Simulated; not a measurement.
# Transmission over the surface Brillouin zone: Pd(111) / four layers of Ru(0001) / Pd(111)

Electrons pass Pd(111) / four layers of Ru(0001) / Pd(111) along the stacking direction (PBE). Each point is one wave vector in the plane, which is kept on the way through; one spin is counted, at −0.02 eV from the Fermi level. The mesh has 20 × 20 points. All parts share one lattice in the plane, so those that would have another are stretched or squeezed there. The atoms stand where they were built, without relaxation.

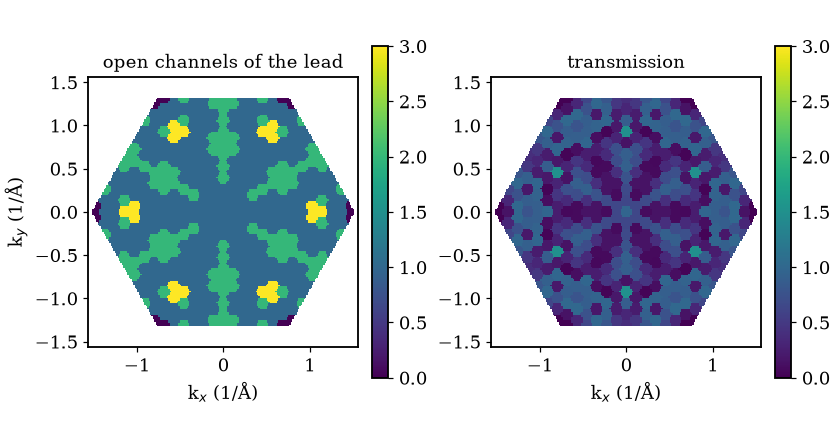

Averaged over the zone the lead offers 1.32 channels a cell and 0.53 passes, 40 %.

Values given without a source come from calculations.

Cost of the run (SCF and transmission, PBE, Pd5Ru2, 14 atoms, k-mesh 13×13×1, cutoff 1800 eV): 19 min of wall time on 4 threads of Intel Xeon Platinum 8488C (Sapphire Rapids), shared host.
